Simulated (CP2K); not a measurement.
# C4H9Cl (SMILES CCCCCl) at B3LYP/6-31G(d) (spherical functions)

Aim: the energy change on altering one bond length of C4H9Cl at B3LYP/6-31G* (spherical functions), from 2 runs. 

The calculation is run with CP2K 2026.2.

### 1 The structure to begin with

C4H9Cl has 14 atoms, charge 0, and is taken as a singlet. As SMILES, `CCCCCl`. The shape is that of a PBE0-D4/def2-TZVP optimisation. This is one conformer, not always the lowest.

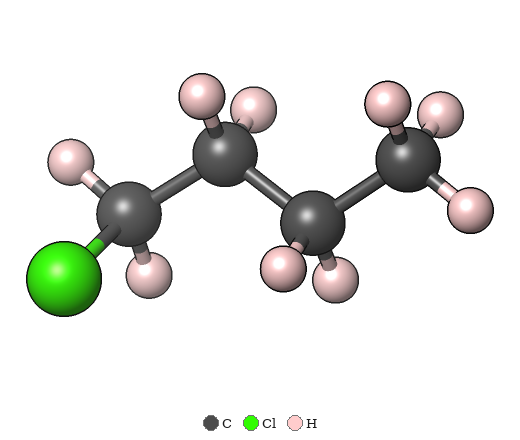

Viewed from a chosen angle; carbon dark grey, chlorine green, hydrogen pink.

### 2 The energy at B3LYP/6-31G(d) (spherical functions)

Input file mol.inp:

```
&GLOBAL
  PROJECT mol
  RUN_TYPE ENERGY
  PRINT_LEVEL MEDIUM
&END GLOBAL

&FORCE_EVAL
  METHOD Quickstep
  &DFT
    BASIS_SET_FILE_NAME ./6_31gs.basis
    POTENTIAL_FILE_NAME POTENTIAL
    &QS
      METHOD GAPW
      EPS_DEFAULT 1.0E-10
    &END QS
    &MGRID
      CUTOFF 280
      REL_CUTOFF 50
      NGRIDS 4
    &END MGRID
    &POISSON
      PERIODIC NONE
      POISSON_SOLVER MULTIPOLE
    &END POISSON
    &SCF
      SCF_GUESS ATOMIC
      EPS_SCF 1.0E-06
      MAX_SCF 40
      &OT
        MINIMIZER DIIS
        PRECONDITIONER FULL_ALL
      &END OT
      &OUTER_SCF
        EPS_SCF 1.0E-06
        MAX_SCF 8
      &END OUTER_SCF
    &END SCF
    &XC
      &XC_FUNCTIONAL
        &HYB_GGA_XC_B3LYP
        &END HYB_GGA_XC_B3LYP
      &END XC_FUNCTIONAL
      &HF
        FRACTION 0.2
        &SCREENING
          EPS_SCHWARZ 1.0E-10
        &END SCREENING
        &MEMORY
          MAX_MEMORY 1050
        &END MEMORY
      &END HF
    &END XC
    ! extra output
    &PRINT
      &MOMENTS
        PERIODIC F
        REFERENCE COM
        MAX_MOMENT 1
      &END MOMENTS
      &MO_CUBES
        NLUMO 5
        NHOMO -1
        WRITE_CUBE F
      &END MO_CUBES
      &LOWDIN ON
      &END LOWDIN
      &HIRSHFELD OFF
      &END HIRSHFELD
      &MO_MOLDEN ON
        NDIGITS 8
        NLUMO 5
      &END MO_MOLDEN
    &END PRINT
  &END DFT
  ! atoms, cell and kinds
  &SUBSYS
    ! vacuum box
    &CELL
      ABC 11.7 9.9 10.5
      PERIODIC NONE
    &END CELL
    &COORD
      UNIT bohr
      C     -2.8806985     1.4352470     1.8370028
      C     -1.1699294     0.7719531    -0.3688745
      C      1.0453965    -0.8758881     0.4159287
      C      2.7850784    -1.6091018    -1.7249420
      Cl     4.3902117     1.0610812    -3.0424591
      H     -3.6656907    -0.2621050     2.7176151
      H     -1.8449396     2.4704390     3.2949265
      H     -4.4612654     2.6174597     1.2349360
      H     -0.4503217     2.5002966    -1.2447626
      H     -2.2595455    -0.2101375    -1.8320895
      H      2.1457840     0.0691640     1.8918048
      H      0.3356154    -2.6380577     1.2494869
      H      1.7491305    -2.4823442    -3.2782969
      H      4.2566081    -2.9031862    -1.0958522
    &END COORD
    &TOPOLOGY
      &CENTER_COORDINATES
      &END CENTER_COORDINATES
    &END TOPOLOGY
    &KIND C
      BASIS_SET 6-31Gs
      POTENTIAL ALL
      LEBEDEV_GRID 194
      RADIAL_GRID 100
    &END KIND
    &KIND Cl
      BASIS_SET 6-31Gs
      POTENTIAL ALL
      LEBEDEV_GRID 194
      RADIAL_GRID 100
    &END KIND
    &KIND H
      BASIS_SET 6-31Gs
      POTENTIAL ALL
      LEBEDEV_GRID 194
      RADIAL_GRID 100
    &END KIND
  &END SUBSYS
&END FORCE_EVAL
```

Command:

```sh
$ OMP_NUM_THREADS=1 cp2k.psmp -i mol.inp > mol.out 2>&1
```

The program printed:

```text
CP2K| version string:                                       CP2K version 2026.2
[...]
 GLOBAL| Method name                                                        CP2K
[...]
 GLOBAL| Run type                                                         ENERGY
[...]
 DFT| Spin restricted Kohn-Sham (RKS) calculation                            RKS
 DFT| Multiplicity                                                             1
[...]
 DFT| Charge                                                                   0
[...]
 FUNCTIONAL| HYB_GGA_XC_B3LYP:
[...]
 QS| Method:                                                                GAPW
[...]
 QS| Density cutoff [a.u.]:                                                140.0
[...]
 QS| Relative density cutoff [a.u.]:                                        25.0
[...]
                             - Atoms:                                         14
[...]
                             - Spherical basis functions:                     92
[...]
 Number of electrons:                                                         50
[...]
     1 OT DIIS     0.15E+00    9.3     0.26578081      -597.2255420802 -5.97E+02
[...]
    13 OT DIIS     0.15E+00    3.4     0.00000050      -618.0455158355 -1.89E-08
  *** SCF run converged in    13 steps ***
[...]
  Overlap energy of the core charge distribution:               0.00000746604328
  Self energy of the core charge distribution:               -327.98767850273862
  Core Hamiltonian energy:                                   -290.04641866622666
  Hartree energy:                                              98.36479143221166
  Exchange-correlation energy:                                -11.82021361350269
  Hartree-Fock Exchange energy:                               -10.31002353518227
[...]
 WARNING : did not converge in ot_eigensolver
 number of iterations          299  exceeded maximum
 current gradient / target gradient   2.3094754200251710E-005  /    1.0000000000000001E-005
[...]
                     Mulliken Population Analysis
 #  Atom  Element  Kind  Atomic population                           Net charge
       1     C        1          6.442278                             -0.442278
       2     C        1          6.246271                             -0.246271
       3     C        1          6.248705                             -0.248705
       4     C        1          6.362249                             -0.362249
       5     Cl       2         17.095331                             -0.095331
       6     H        3          0.859340                              0.140660
       7     H        3          0.854793                              0.145207
       8     H        3          0.852473                              0.147527
       9     H        3          0.841310                              0.158690
      10     H        3          0.869593                              0.130407
      11     H        3          0.846412                              0.153588
      12     H        3          0.857588                              0.142412
[...]
  Dipole moment [Debye]
    X= -0.1209362E+01 Y= -0.1457623E+01 Z=  0.9708290E+00  Total=      2.1283160
[...]
 WARNING : did not converge in ot_eigensolver
 number of iterations          299  exceeded maximum
 current gradient / target gradient   2.3094758576730005E-005  /    1.0000000000000001E-005
[...]
 HOMO - LUMO gap [eV] :    8.939456
 ENERGY| Total FORCE_EVAL ( QS ) energy [hartree]           -618.045515835472429
[...]
```

Run time: 3.1 min. Hardware: 1 thread of Arm Neoverse N1, shared host; peak memory 0.67 GiB.

### 3 The distorted shape at the same level

Input file molecule.xyz:

```xyz
14

C     -1.399775     1.028971     0.832294
C     -0.494475     0.677971    -0.335006
C      0.677825    -0.194029     0.080294
C      1.598425    -0.582029    -1.052606
Cl     2.447825     0.830971    -1.749806
H     -1.939800    -0.138700     1.438100
H     -0.851675     1.576771     1.603794
H     -2.236175     1.654571     0.513694
H     -0.113675     1.592571    -0.798506
H     -1.071075     0.158271    -1.109306
H      1.260125     0.306071     0.861294
H      0.302225    -1.126529     0.521394
H      1.050225    -1.044129    -1.874606
H      2.377125    -1.266829    -0.719706
```

Input file run.inp:

```
&GLOBAL
 PROJECT run
 RUN_TYPE ENERGY
 PRINT_LEVEL MEDIUM
&END

&FORCE_EVAL
 METHOD QS
 &DFT
  BASIS_SET_FILE_NAME ./6_31gs.basis
  POTENTIAL_FILE_NAME POTENTIAL
  CHARGE 0
  MULTIPLICITY 1
  &QS
   METHOD GAPW
   EPS_DEFAULT 1.0E-10
  &END
  &MGRID
   CUTOFF 280
   REL_CUTOFF 50
   NGRIDS 4
  &END
  &POISSON
   PERIODIC NONE
   POISSON_SOLVER MULTIPOLE
  &END
  &SCF
   SCF_GUESS ATOMIC
   EPS_SCF 1.0E-07
   MAX_SCF 100
   ADDED_MOS 10
   &DIAGONALIZATION
    ALGORITHM STANDARD
   &END
   &MIXING
    METHOD DIRECT_P_MIXING
    ALPHA 0.4
   &END
  &END
  &XC
   &XC_FUNCTIONAL
    &HYB_GGA_XC_B3LYP
    &END
   &END
   &HF
    FRACTION 0.2
    &SCREENING
     EPS_SCHWARZ 1.0E-10
     SCREEN_ON_INITIAL_P F
    &END
    &INTERACTION_POTENTIAL
     POTENTIAL_TYPE COULOMB
    &END
    &MEMORY
     MAX_MEMORY 1050
    &END
   &END
  &END
  &PRINT
   &MOMENTS
    PERIODIC F
    REFERENCE COM
    MAX_MOMENT 1
   &END
   &MO ON
    ENERGIES T
    OCCUPATION_NUMBERS T
    NDIGITS 6
    &EACH
     QS_SCF 0
    &END
    ADD_LAST NUMERIC
   &END
   &LOWDIN ON
   &END
   &HIRSHFELD OFF
   &END
  &END
 &END
 &SUBSYS
  &CELL
   ABC [angstrom] 11.7 9.9 10.5
   PERIODIC NONE
  &END
  &TOPOLOGY
   COORD_FILE_NAME molecule.xyz
   COORD_FILE_FORMAT XYZ
   &CENTER_COORDINATES
   &END
  &END
  &KIND C
   BASIS_SET 6-31Gs
   POTENTIAL ALL
   LEBEDEV_GRID 194
   RADIAL_GRID 100
  &END
  &KIND Cl
   BASIS_SET 6-31Gs
   POTENTIAL ALL
   LEBEDEV_GRID 194
   RADIAL_GRID 100
  &END
  &KIND H
   BASIS_SET 6-31Gs
   POTENTIAL ALL
   LEBEDEV_GRID 194
   RADIAL_GRID 100
  &END
 &END
&END
```

Command:

```sh
$ OMP_NUM_THREADS=1 cp2k.psmp -i run.inp > run.out 2>&1
```

The program printed (excerpt; [...] marks lines left out):

```text
CP2K| version string:                                       CP2K version 2026.2
[...]
 GLOBAL| Method name                                                        CP2K
[...]
 GLOBAL| Run type                                                         ENERGY
[...]
 DFT| Spin restricted Kohn-Sham (RKS) calculation                            RKS
 DFT| Multiplicity                                                             1
[...]
 DFT| Charge                                                                   0
[...]
 FUNCTIONAL| HYB_GGA_XC_B3LYP:
[...]
 QS| Method:                                                                GAPW
[...]
 QS| Density cutoff [a.u.]:                                                140.0
[...]
 QS| Relative density cutoff [a.u.]:                                        25.0
[...]
                             - Atoms:                                         14
[...]
                             - Spherical basis functions:                     92
[...]
 Number of electrons:                                                         50
[...]
     1 P_Mix/Diag. 0.40E+00    9.3     0.45962039      -618.7249861637 -6.19E+02
[...]
    14 DIIS/Diag.  0.32E-07    3.2     9.7715E-09      -618.0099497239 -3.41E-13
  *** SCF run converged in    14 steps ***
[...]
  Overlap energy of the core charge distribution:               0.00000667142576
  Self energy of the core charge distribution:               -327.98767850273862
  Core Hamiltonian energy:                                   -290.27635647732848
  Hartree energy:                                              98.56284463519152
  Exchange-correlation energy:                                -11.75060382985385
  Hartree-Fock Exchange energy:                               -10.28958884304117
[...]
                     Mulliken Population Analysis
 #  Atom  Element  Kind  Atomic population                           Net charge
       1     C        1          6.386854                             -0.386854
       2     C        1          6.241901                             -0.241901
       3     C        1          6.246692                             -0.246692
       4     C        1          6.363570                             -0.363570
[...]
  Dipole moment [Debye]
    X= -0.1009651E+01 Y= -0.1185961E+01 Z=  0.7553272E+00  Total=      1.7310164
 ENERGY| Total FORCE_EVAL ( QS ) energy [hartree]           -618.009949723856039
[...]
```

Wall time 53 s (1 thread of Arm Neoverse N1, shared host); peak memory 0.67 GiB.

### 4 Summary of results

Level: B3LYP/6-31G* (spherical functions).

```
                                                         quantity          value
                                        first shape: total energy  -618.04552 Eh
                                       first shape: dipole moment         2.13 D
                                         first shape: HOMO energy       -7.84 eV
                                         first shape: LUMO energy        1.10 eV
                                       first shape: HOMO–LUMO gap        8.94 eV
                                    distorted shape: total energy  -618.00995 Eh
                                   distorted shape: dipole moment         1.73 D
                                     distorted shape: HOMO energy       -7.86 eV
                                     distorted shape: LUMO energy        1.06 eV
                                   distorted shape: HOMO–LUMO gap        8.92 eV
energy change with the C1–H6 bond stretched from 1.094 to 1.422 Å       0.968 eV
```

What this shows: With the C1–H6 bond stretched from 1.094 to 1.422 Å the energy rises by 0.97 eV (22.3 kcal/mol). The first shape isn't relaxed at this level, so the change isn't measured from a minimum.
